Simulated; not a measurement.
**C2HLi (triplet): density, localisation and related maps**

```xyz
4

C    -1.8585    0.6409    0.4535
C    -1.3091    0.0537    1.5296
Li   -2.3964    1.8053    1.8379
H    -1.6723    0.1200   -0.5139
```

Geometry: r2SCAN-D4/def2-SVP.

Level of theory: isolated molecule in a Gaussian basis; Kohn-Sham density functional theory, functional PBE0.

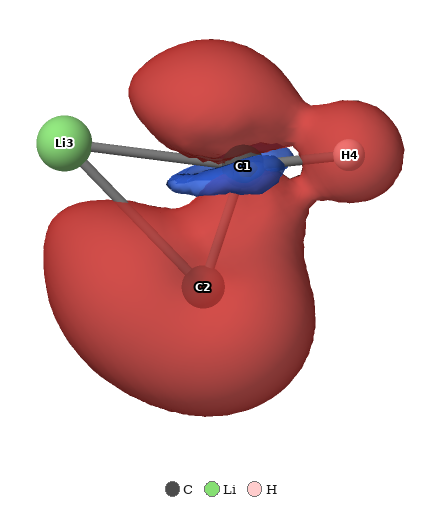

Figure 1. Isosurfaces of the spin density at +0.04 (red) and −0.04 e/Å³ (blue), seen across its widest extent.

> Describe the spin distribution.

The unpaired spin (2 electrons) lies mostly on C2 (about 1.3), C1 (about 0.4), Li3 (about 0.2) and H4 (about 0.1), in electrons by Hirshfeld's partition.

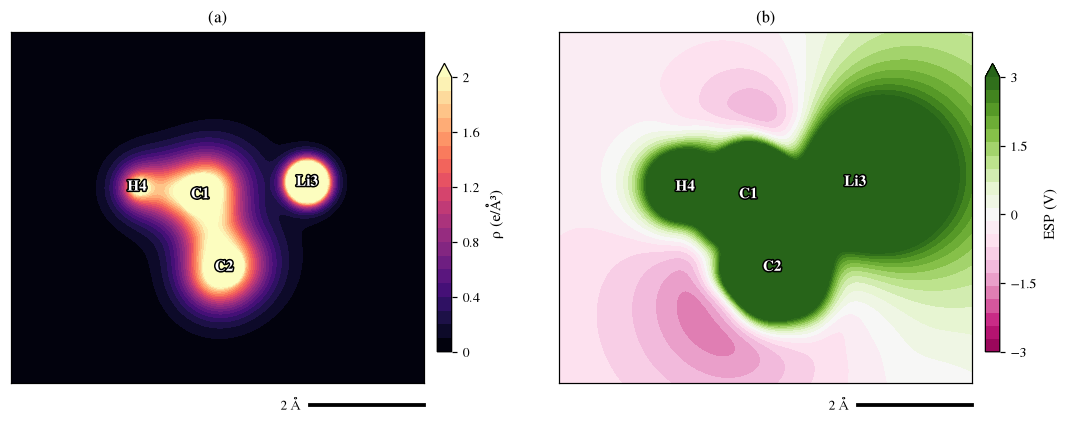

Figure 2. (a) total electron density; (b) molecular electrostatic potential on the molecular plane.

> Describe what can be read from this map.

The plane passes through C, Li and H nuclei. C–C (1.34 Å): the density is about 2 e/Å³ at the midpoint. C–Li (1.89 Å): the density is about 0.48 e/Å³ at the midpoint. C–H (1.11 Å): ρ at the midpoint is about 1.9 e/Å³. C–Li (2.08 Å): ρ at the midpoint is about 0.36 e/Å³. In this plane, outside the dense part of the molecule, the potential is most negative (−1.8 V) near C2.

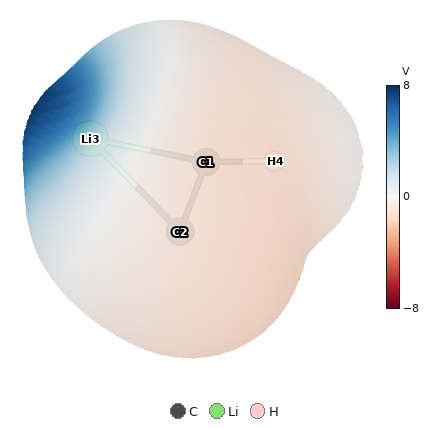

Figure 3. The electrostatic potential painted on the density surface at 0.001 e/bohr³, seen at a tilt; the colour scale runs from red (negative) to blue (positive).

> Which sites attract a positive test charge, and which a negative one?

A positive charge is drawn to the negative regions and a negative charge to the positive ones. The most negative region (about −1.5 V, or −35 kcal/mol for a unit charge) lies over C2, the most positive (about +7.6 V, or +175 kcal/mol for a unit charge) over Li3.

> What dipole moment does the calculation give?

Its dipole moment is 4.99 D.

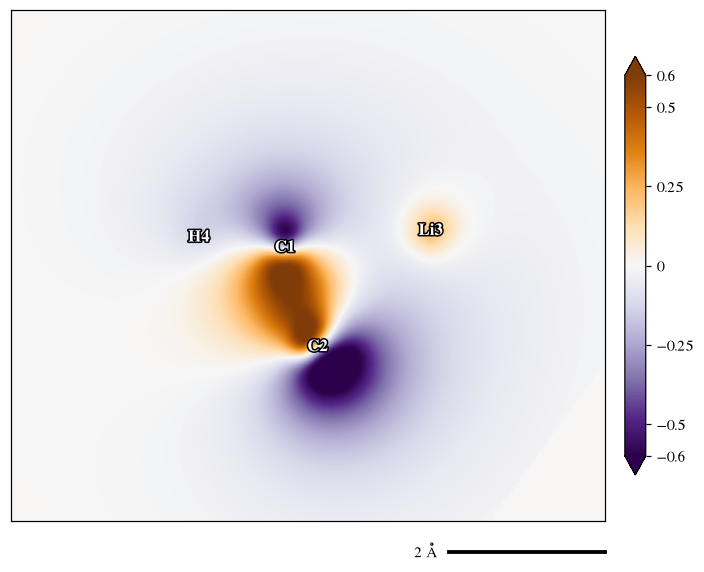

Figure 4. One frontier orbital on the molecular plane (values in Å⁻³ᐟ²; the overall sign is arbitrary).

> Which orbital is it: HOMO (β) or LUMO (β)?

The LUMO (β), at −3.59 eV. Its weight (Hirshfeld) is mainly on C2 (about 65 %) and C1 (about 25 %); it is symmetric in the molecular plane (an in-plane orbital: σ, lone-pair or in-plane π type).

The run behind this (4 atoms in its input) took 5.4 s of wall time on one thread of Arm Neoverse V2. The command was `dft run input.yaml --threads 1 --pin off --max-ram 2610MiB --events-out events.jsonl --progress --plain --runs-dir runs`. The host was shared with other jobs. The program was a development build.
